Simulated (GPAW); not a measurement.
**Sn K-edge XANES of SnO2 (Pnnm)**

What does one-electron theory with a core hole give for the Sn K edge of SnO2 (Pnnm)?

Main program and level: GPAW 26.7.0; X-ray absorption from dipole matrix elements to empty bands, plane-wave PAW LDA.

**1. The structure**

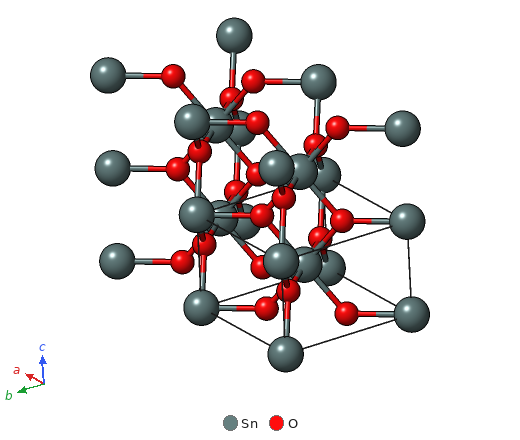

Start, viewed from a free direction; tin teal, oxygen red. 2×1×2 cells are drawn. Some periodic images of atoms are drawn too.

Structure file:

```xyz
6
Lattice="4.7880 0.0000 0.0000 0.0000 4.8666 0.0000 0.0000 0.0000 3.2409" Properties=species:S:1:pos:R:3 pbc="T T T"
Sn    0.0000    0.0000    0.0000
Sn    2.3940    2.4333    1.6204
O     3.3906    3.3042    0.0000
O     0.9966    3.9957    1.6204
O     3.7914    0.8709    1.6204
O     1.3974    1.5624    0.0000
```

**2. Ground state of the crystal**

The ground state comes first: it tells whether the system has a gap, which decides how the excited electron is treated.

scf.py

```python
import numpy as np
from ase import Atoms
from ase.parallel import parprint, paropen
from gpaw import GPAW, PW, FermiDirac, Mixer, MixerDif, setup_paths
from gpaw.test import gen
setup_paths.insert(0, '.')
gen('Sn', name='nch1s', xcname='LDA', corehole=(1, 0, 0), write_xml=True)
from gpaw.mpi import world
world.barrier()

atoms = Atoms('Sn2O4',
    cell=[[4.788004, 0, 0],
     [0, 4.866582, 0],
     [0, 0, 3.240898]],
    scaled_positions=[[0, 0, 0],
     [0.5, 0.5, 0.5],
     [0.708145, 0.678958, 0],
     [0.208145, 0.821042, 0.5],
     [0.791855, 0.178958, 0.5],
     [0.291855, 0.321042, 0]],
    pbc=True)
atoms.calc = calc = GPAW(legacy_gpaw=True, mode=PW(500), xc='LDA', setups={0: 'nch1s'},
    kpts={'size': (5, 5, 8), 'gamma': True}, occupations=FermiDirac(0.05),
    charge=0, mixer=Mixer(0.1, 5, 50), maxiter=150,
    convergence={'density': 0.0001}, txt='scf.txt')
energy = atoms.get_potential_energy() + calc.get_reference_energy()
ef = calc.get_fermi_level()
out = dict(energy=energy, fermi=ef, forces=atoms.get_forces().tolist())
parprint(f'all-electron energy {energy:.4f} eV, Fermi level {ef:.4f} eV')
ev = np.array([[calc.get_eigenvalues(k, s) for k in range(len(calc.get_ibz_k_points()))] for s in range(calc.get_number_of_spins())])
out['homo'], out['lumo'], out['counts'] = ev[ev < ef].max(), ev[ev > ef].min(), sorted(set((ev < ef).sum((0, 2)).tolist()))
out['filled'] = (ev[:, 0] < ef).sum(1).tolist()
import json
with paropen('out.json', 'w') as f:
    json.dump(out, f)
```

The run is started by

```sh
$ OMP_NUM_THREADS=1 mpirun -n 4 gpaw python scf.py
```

Numbers of over 12 decimals in the logs are rounded to 6 here.

The program printed:

```text
Input parameters:
  convergence: {density: 0.0001}
  kpts: {gamma: True,
         size: (5, 5, 8)}
  maxiter: 150
  mixer: {backend: pulay,
          beta: 0.1,
          method: separate,
          nmaxold: 5,
          weight: 50}
  mode: {ecut: 500.0,
         name: pw}
  occupations: {fixmagmom: False,
                name: fermi-dirac,
                width: 0.05}
  setups: {0: nch1s}

Initialize ...

[... PAW data sets ...]

Reference energy: -343842.805895  # eV

Spin-paired calculation

[... convergence settings ...]
Symmetries present (total): 4
  [... symmetry matrices ...]

200 k-points: 5 x 5 x 8 Monkhorst-Pack grid + [0.000000,0.000000,1/16]
65 k-points in the irreducible part of the Brillouin zone
       k-points in crystal coordinates                weights
   0:     0.00000000    0.00000000    0.00000000          1/200
   1:     0.00000000    0.00000000    0.12500000          2/200
   2:     0.00000000    0.00000000    0.25000000          2/200
   3:     0.00000000    0.00000000    0.37500000          2/200
   4:     0.00000000    0.00000000    0.50000000          1/200
   5:     0.00000000    0.20000000    0.00000000          2/200
   6:     0.00000000    0.20000000    0.12500000          4/200
   7:     0.00000000    0.20000000    0.25000000          4/200
   8:     0.00000000    0.20000000    0.37500000          4/200
   9:     0.00000000    0.20000000    0.50000000          2/200
          ...
  64:     0.40000000    0.40000000    0.50000000          2/200

Wave functions: Plane wave expansion
  Cutoff energy: 500.000 eV
  Number of coefficients (min, max): 1899, 1934
  Pulay-stress correction: 0.000000 eV/Ang^3 (de/decut=0.000000)
  Using FFTW library
  Wavefunction extrapolation:
    Improved wavefunction reuse through dual PAW basis

Occupation numbers: Fermi-Dirac:
  width: 0.0500  # eV

Eigensolver
   Davidson(niter=2)

Densities:
  Coarse grid: 25*27*18 grid
  Fine grid: 50*54*36 grid
  Total Charge: 0.000000

Density mixing:
  Method: separate
  Backend: pulay
  Linear mixing parameter: 0.1
  old densities: 5
  Width of damping distribution: 1.1
  Damping of long wavelength oscillations: 50

[... Hamiltonian set-up ...]
Number of atoms: 6
Number of atomic orbitals: 34
Number of bands in calculation: 34
Number of valence electrons: 52
Bands to converge: occupied

... initialized

Initializing position-dependent things.

Density initialized from atomic densities
Creating initial wave functions:
  34 bands from LCAO basis set

Positions:
   0 Sn     0.000000    0.000000    0.000000    ( 0.0000,  0.0000,  0.0000)
   1 Sn     2.394002    2.433291    1.620449    ( 0.0000,  0.0000,  0.0000)
   2 O      3.390601    3.304205    0.000000    ( 0.0000,  0.0000,  0.0000)
   3 O      0.996599    3.995668    1.620449    ( 0.0000,  0.0000,  0.0000)
   4 O      3.791405    0.870914    1.620449    ( 0.0000,  0.0000,  0.0000)
   5 O      1.397403    1.562377    0.000000    ( 0.0000,  0.0000,  0.0000)

Unit cell:
           periodic     x           y           z      points  spacing
  1. axis:    yes    4.788004    0.000000    0.000000    25     0.1915
  2. axis:    yes    0.000000    4.866582    0.000000    27     0.1802
  3. axis:    yes    0.000000    0.000000    3.240898    18     0.1800

  Lengths:   4.788004   4.866582   3.240898
  Angles:   90.000000  90.000000  90.000000

Effective grid spacing dv^(1/3) = 0.1839

iter:   1   -47.199079
iter:   2   -44.615132   -0.67  -0.91
iter:   3   -42.114634   -0.52  -1.02
iter:   4   -42.151869   -1.46  -1.40
iter:   5   -41.983952   -2.28  -1.74
iter:   6   -41.985614   -3.65  -2.68
iter:   7   -41.984518c  -4.36  -2.62
iter:   8   -41.983572c  -4.14  -2.85
iter:   9   -41.983559c  -5.73  -3.69
iter:  10   -41.983562c  -5.98  -3.72
iter:  11   -41.983550c  -5.93  -3.86
iter:  12   -41.983548c  -7.25  -4.11c
iter:  13   -41.983548c  -8.59c -4.63c

Converged after 13 iterations.

Dipole moment: (-0.000000, -0.000000, -0.000000) |e|*Ang

Energy contributions relative to reference atoms: (reference = -343842.805895)

Kinetic:        +36.337647
Potential:      -31.030259
External:        +0.000000
XC:             -46.741630
Entropy (-ST):   -0.000016
Local:           -0.549297
SIC:             +0.000000
--------------------------
Free energy:    -41.983556
Extrapolated:   -41.983548

Showing only first 2 kpts
 Kpt  Band  Eigenvalues  Occupancy
  0    24      4.35982    2.00000
  0    25      4.98788    1.99878
  0    26      5.67072    0.00383
  0    27     10.52691    0.00000

  1    24      4.39852    2.00000
  1    25      4.93093    1.99961
  1    26      6.64930    0.00000
  1    27     10.81626    0.00000

Fermi level: 5.35788

Gap: 0.683 eV
Transition (v -> c):
  (s=0, k=0, n=25, [0.00, 0.00, 0.00]) -> (s=0, k=0, n=26, [0.00, 0.00, 0.00])
No difference between direct/indirect transitions

Forces in eV/Ang:
  0 Sn    0.00000    0.00000    0.00000
  1 Sn    0.00000    0.00000    0.00000
  2 O    -0.20382   -0.04959    0.00000
  3 O    -0.23382    0.04522    0.00000
  4 O     0.23382   -0.04522    0.00000
  5 O     0.20382    0.04959    0.00000
Scalar-relativistic atomic LDA calculation for Sn (Tin, Z=50)
Core hole in 1s state (1s occupation: 2.0)
750 radial gridpoints.
|------------------------------------------------|
|------------------------------------------------|
[... the atom generator's iteration count ...]

Energy contributions:
-------------------------
Kinetic:    +6433.602378
XC:          -159.347132
Potential: -12443.201828
-------------------------
Total:      -6168.946582

state      eigenvalue         ekin         rmax
-----------------------------------------------
1s^2.0 : -1063.730537  1353.317949        0.019
2s^2.0 :  -160.675785   281.234255        0.106
2p^6.0 :  -144.457695   266.941499        0.085
3s^2.0 :   -30.987638    80.007389        0.308
3p^6.0 :   -25.667637    74.293258        0.301
3d^10.0:   -17.408854    67.551481        0.251
4s^2.0 :    -4.906972    21.601013        0.745
4p^6.0 :    -3.291998    18.274761        0.788
4d^10.0:    -0.952163    12.016196        0.887
5s^2.0 :    -0.396843     2.800661        2.004
5p^2.0 :    -0.142200     1.472983        2.539
-----------------------------------------------
(units: Bohr and Hartree)

Generating PAW setup
Kinetic energy of the core from tauc = 6485.771847213579
Cutoffs:
rc(s)=2.270
rc(p)=2.400
rc(d)=2.240
rc(vbar)=2.250
rc(comp)=2.260
rc(nct)=2.400

Kinetic energy of the core states: 6304.893134
Charge: 0.0
Core electrons: 36.0
Valence electrons: 14.0
Pseudo-core charge: 0.328396
Shape function alpha=1.958
Pseudo-electron charge 6.835440
state    eigenvalue         norm
--------------------------------
5s(2) :    -0.396843     1.152734
*s    :     0.603157
5p(2) :    -0.142200     1.024228
*p    :     0.857800
4d(10):    -0.952163     0.215312
*d    :     0.047837
--------------------------------

Diagonalizing with gridspacing h=0.050

state   all-electron     PAW
-------------------------------
5s:      -0.396843    -0.397377
5p:      -0.142200    -0.142842
4d:      -0.952163    -0.953074
*f:                    0.066259
-------------------------------
all-electron energy -343884.7894 eV, Fermi level 5.3579 eV
```

Wall time 19 s (4 MPI ranks of Arm Neoverse V2, shared host); peak memory 0.22 GiB.

The mesh shows a gap of 0.68 eV, so the hole is first treated in a charged cell, without the excited electron.

**3. Spectrum without a core hole, Sn atom 1**

This cheap baseline ignores the attraction of the hole: it shows the absorber's empty states as they are in the ground state. The data set with a hole of occupation 0 only carries the core orbital.

The absorber has 6 O at 2.09 Å (octahedral, site symmetry 2/m).

xas.py

```python
import numpy as np
from ase import Atoms
from ase.parallel import parprint, paropen
from gpaw import GPAW, PW, FermiDirac, Mixer, MixerDif, setup_paths
from gpaw.test import gen
setup_paths.insert(0, '.')
gen('Sn', name='nch1s', xcname='LDA', corehole=(1, 0, 0), write_xml=True)
from gpaw.mpi import world
world.barrier()

atoms = Atoms('Sn2O4',
    cell=[[4.788004, 0, 0],
     [0, 4.866582, 0],
     [0, 0, 3.240898]],
    scaled_positions=[[0, 0, 0],
     [0.5, 0.5, 0.5],
     [0.708145, 0.678958, 0],
     [0.208145, 0.821042, 0.5],
     [0.791855, 0.178958, 0.5],
     [0.291855, 0.321042, 0]],
    pbc=True)
atoms.calc = calc = GPAW(legacy_gpaw=True, mode=PW(500), xc='LDA', setups={0: 'nch1s'},
    kpts={'size': (5, 5, 8), 'gamma': True}, occupations=FermiDirac(0.02),
    charge=0, mixer=Mixer(0.1, 5, 50), maxiter=150,
    convergence={'density': 0.0001}, txt='scf.txt')
energy = atoms.get_potential_energy() + calc.get_reference_energy()
ef = calc.get_fermi_level()
out = dict(energy=energy, fermi=ef, forces=atoms.get_forces().tolist())
parprint(f'all-electron energy {energy:.4f} eV, Fermi level {ef:.4f} eV')
ev = np.array([[calc.get_eigenvalues(k, s) for k in range(len(calc.get_ibz_k_points()))] for s in range(calc.get_number_of_spins())])
out['homo'], out['lumo'], out['counts'] = ev[ev < ef].max(), ev[ev > ef].min(), sorted(set((ev < ef).sum((0, 2)).tolist()))
out['filled'] = (ev[:, 0] < ef).sum(1).tolist()

from ase.units import Ha
from gpaw.xas import dipole_matrix_elements
nb = int(calc.get_number_of_electrons() / 2) + 48
top, nb = nb, nb + 8 + nb // 12
nscf = calc.fixed_density(kpts={'size': (4, 4, 6), 'gamma': True}, nbands=nb,
    convergence={'bands': top, 'eigenstates': 1e-5}, maxiter=60, txt='nscf.txt')
cell = atoms.cell.array
ops = [cell.T @ U.T @ np.linalg.inv(cell.T) for U in nscf.wfs.kd.symmetry.op_scc]
filled = [26]  # bands filled in the ground state, by spin
E = np.arange(-25, 34, 0.1)
fwhm = np.interp(E, [4, 25], [8.49, 8.49])
Y, X, zero, highest = 0, 0, 1e9, 1e9
for spin in range(nscf.get_number_of_spins()):
    wfs = nscf.wfs
    A = dipole_matrix_elements(wfs.setups[0])
    eps = np.zeros((wfs.kd.nibzkpts, nb))
    d = np.zeros((3, A.shape[1], wfs.kd.nibzkpts, nb), complex)
    for kpt in wfs.kpt_u:
        if kpt.s == spin and 0 in kpt.P_ani:
            eps[kpt.k] = kpt.eps_n * Ha
            d[:, :, kpt.k] = (kpt.weight * wfs.nspins / 2) ** 0.5 * np.inner(A, kpt.P_ani[0])
    world.sum(eps)
    world.sum(d)
    T = np.einsum('amkn,bmkn->abkn', d, d.conj()).real
    T = sum(np.einsum('ai,ijkn,bj->abkn', R, T, R) for R in ops) / len(ops)
    empty = np.ones_like(eps, bool) & (np.arange(nb) >= filled[spin])
    zero, highest = min(zero, eps[empty].min()), min(highest, eps[:, top - 1].min())
    lines = [(eps, T, empty)] if spin == 0 else lines + [(eps, T, empty)]
for eps, T, empty in lines:
    f = np.einsum('aakn->akn', T).reshape(3, -1)
    x = eps.ravel() - zero
    w = np.interp(x, E, fwhm) / 2.35482
    g = np.exp(-0.5 * ((E[:, None] - x) / w) ** 2) / (w * (2 * np.pi) ** 0.5)
    Y = Y + (f * empty.ravel()) @ g.T
    X = X + (f * ~empty.ravel()) @ g.T
out.update(E=E.round(2).tolist(), xas=Y.tolist(), xes=X.tolist(), zero=zero, valid=highest - zero, nk=len(eps), nb=nb)
for i in range(0, len(E), 10):
    parprint(f'{E[i]:7.2f}', *(f'{v:10.3e}' for v in Y[:, i]))
import json
with paropen('out.json', 'w') as f:
    json.dump(out, f)
```

The run is started by

```sh
$ OMP_NUM_THREADS=1 mpirun -n 4 gpaw python xas.py
```

The program printed:

```text
Input parameters:
  convergence: {density: 0.0001}
  kpts: {gamma: True,
         size: (5, 5, 8)}
  maxiter: 150
  mixer: {backend: pulay,
          beta: 0.1,
          method: separate,
          nmaxold: 5,
          weight: 50}
  mode: {ecut: 500.0,
         name: pw}
  occupations: {fixmagmom: False,
                name: fermi-dirac,
                width: 0.02}
  setups: {0: nch1s}

Initialize ...

[...]
*d    :     0.047837
--------------------------------

Diagonalizing with gridspacing h=0.050

state   all-electron     PAW
-------------------------------
5s:      -0.396843    -0.397377
5p:      -0.142200    -0.142842
4d:      -0.952163    -0.953074
*f:                    0.066259
-------------------------------
all-electron energy -343884.7894 eV, Fermi level 5.3314 eV
[...]
32.00  1.113e-08  1.184e-08  8.879e-09
  33.00  1.040e-08  1.142e-08  8.303e-09
[key lines of the parts left out:]
Converged after 13 iterations.
Dipole moment: (-0.000000, -0.000000, -0.000000) |e|*Ang
Free energy:    -41.983554
Fermi level: 5.33141
```

Elapsed: 40 s, on 4 MPI ranks; peak memory 0.3 GiB.

The Sn K spectrum, Sn atom 1, no core hole (energy from the lowest empty level; intensity scaled to a mean of 1 over the first 20 eV; polarised curves are means over the symmetry-equivalent atoms):

```tsv
E (eV)	isotropic	ε ∥ x	ε ∥ y	ε ∥ z
-2.0	0.04	0.04	0.04	0.03
-0.5	0.09	0.10	0.10	0.06
1.0	0.19	0.21	0.21	0.13
2.5	0.35	0.40	0.40	0.26
4.0	0.59	0.66	0.67	0.46
5.5	0.90	0.96	0.97	0.75
7.0	1.20	1.26	1.26	1.09
8.5	1.45	1.47	1.46	1.41
10.0	1.56	1.54	1.52	1.63
11.5	1.54	1.49	1.44	1.68
13.0	1.40	1.33	1.29	1.57
14.5	1.21	1.14	1.13	1.36
16.0	1.03	0.96	1.00	1.14
17.5	0.90	0.82	0.90	0.97
19.0	0.80	0.73	0.82	0.84
20.5	0.74	0.69	0.75	0.77
22.0	0.70	0.69	0.70	0.72
23.5	0.69	0.71	0.66	0.69
25.0	0.69	0.74	0.65	0.67
26.5	0.67	0.73	0.64	0.64
28.0	0.64	0.70	0.63	0.59
29.5	0.59	0.64	0.61	0.53
31.0	0.54	0.57	0.58	0.46
```

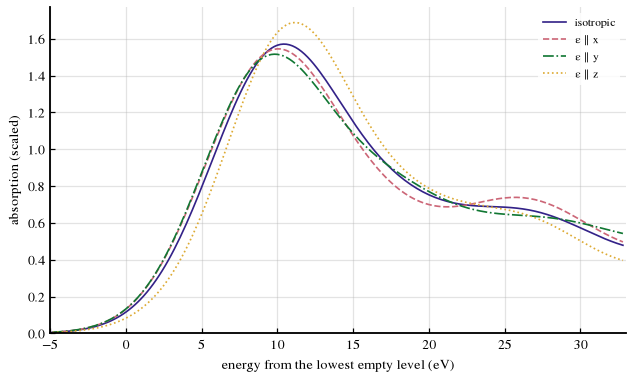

The Sn K edge, Sn atom 1, no core hole: main maxima at 10.4 eV.

Main maxima below 29 eV (height): 10.4 eV (1.57). A K edge sees empty p states on the absorber.

The same matrix elements for filled bands give the Sn K emission of Sn atom 1 (ground-state approximation; energy from the lowest empty level, largest value 1):

```tsv
E (eV)	emission
-24.0	0.03
-22.5	0.05
-21.0	0.08
-19.5	0.11
-18.0	0.13
-16.5	0.13
-15.0	0.13
-13.5	0.14
-12.0	0.19
-10.5	0.31
-9.0	0.50
-7.5	0.73
-6.0	0.92
-4.5	1.00
-3.0	0.94
-1.5	0.75
0.0	0.52
1.5	0.31
3.0	0.15
```

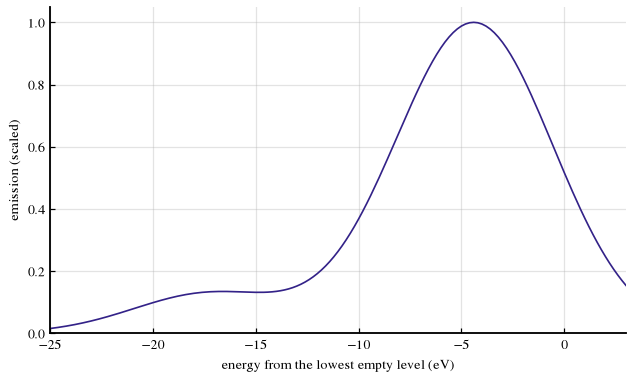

X-ray emission from the filled bands.

Emission maxima: -4.4 eV (1.00).

**4. Reference energy of the supercell**

The photon energy needs a difference of total energies, so the cell and mesh of the coming hole run are first run without a hole.

scf.py: that of step 2 with these lines changed.

```diff
@@ -10,15 +10,33 @@
 
-atoms = Atoms('Sn2O4',
-    cell=[[4.788004, 0, 0],
-     [0, 4.866582, 0],
-     [0, 0, 3.240898]],
+atoms = Atoms('Sn8O16',
+    cell=[[-4.788004, 4.866582, 0],
+     [-4.788004, -4.866582, 0],
+     [4.788004, 0, 6.481796]],
     scaled_positions=[[0, 0, 0],
-     [0.5, 0.5, 0.5],
-     [0.708145, 0.678958, 0],
-     [0.208145, 0.821042, 0.5],
-     [0.791855, 0.178958, 0.5],
-     [0.291855, 0.321042, 0]],
+     [0.5, 0.5, 0],
+     [0.25, 0.25, 0.5],
+     [0.75, 0.75, 0.5],
+     [0.125, 0.625, 0.25],
+     [0.625, 0.125, 0.25],
+     [0.375, 0.875, 0.75],
+     [0.875, 0.375, 0.75],
+     [0.9854065, 0.3064485, 0],
+     [0.4854065, 0.8064485, 0],
+     [0.2354065, 0.5564485, 0.5],
+     [0.7354065, 0.0564485, 0.5],
+     [0.4314485, 0.6104065, 0.25],
+     [0.9314485, 0.1104065, 0.25],
+     [0.6814485, 0.8604065, 0.75],
+     [0.1814485, 0.3604065, 0.75],
+     [0.8185515, 0.6395935, 0.25],
+     [0.3185515, 0.1395935, 0.25],
+     [0.0685515, 0.8895935, 0.75],
+     [0.5685515, 0.3895935, 0.75],
+     [0.0145935, 0.6935515, 0],
+     [0.5145935, 0.1935515, 0],
+     [0.2645935, 0.9435515, 0.5],
+     [0.7645935, 0.4435515, 0.5]],
     pbc=True)
 atoms.calc = calc = GPAW(legacy_gpaw=True, mode=PW(500), xc='LDA', setups={0: 'nch1s'},
-    kpts={'size': (5, 5, 8), 'gamma': True}, occupations=FermiDirac(0.05),
+    kpts={'size': (3, 3, 3), 'gamma': True}, occupations=FermiDirac(0.02),
     charge=0, mixer=Mixer(0.1, 5, 50), maxiter=150,
```

The run is started by

```sh
$ OMP_NUM_THREADS=1 mpirun -n 4 gpaw python scf.py
```

The program printed:

```text
Input parameters:
  convergence: {density: 0.0001}
  kpts: {gamma: True,
         size: (3, 3, 3)}
  maxiter: 150
  mixer: {backend: pulay,
          beta: 0.1,
          method: separate,
          nmaxold: 5,
          weight: 50}
  mode: {ecut: 500.0,
         name: pw}
  occupations: {fixmagmom: False,
                name: fermi-dirac,
                width: 0.02}
  setups: {0: nch1s}

Initialize ...

[...]
warnings.warn(
<dir> UserWarning: Using symmetrized grid: (42,42,42).

  warnings.warn('Using symmetrized grid: ({},{},{}).\n'.format(*N_c))
<dir> UserWarning: Using symmetrized grid: (42,42,42).

  warnings.warn('Using symmetrized grid: ({},{},{}).\n'.format(*N_c))
<dir> UserWarning: Using symmetrized grid: (42,42,42).

  warnings.warn('Using symmetrized grid: ({},{},{}).\n'.format(*N_c))
all-electron energy -1375539.1550 eV, Fermi level 5.3293 eV
[key lines of the parts left out:]
Converged after 13 iterations.
Dipole moment: (0.000000, 0.000000, -0.000000) |e|*Ang
Free energy:   -167.931438
Fermi level: 5.32933
```

Run time: 91 s. Hardware: 4 MPI ranks; peak memory 0.37 GiB; 6 min of CPU time.

Reference energy: -1375539.155 eV with the cores included.

(Continued in part 2 of 3.)

[Banner, clock and machine lines of the logs are left out without a mark of their own.]

[Logs are printed without paths, hosts, clocks, repeated set-up lines and the standing remarks that a program may print on its own settings, such as how far it seeks lower states.]

[Hosts, paths, dates, database ids (printed as entryN), source tags and the programs' standing remarks are cut or masked in the printed files.]

[Lists of maxima count a maximum above −3 eV only where it reaches 4 % of the highest in the window and stands out from its surroundings by 2 % of it (1.5 % where it reaches 55 %); shoulders and weaker maxima are passed over, and of the rest the first, up to two pre-edge ones and the few strongest are named.]
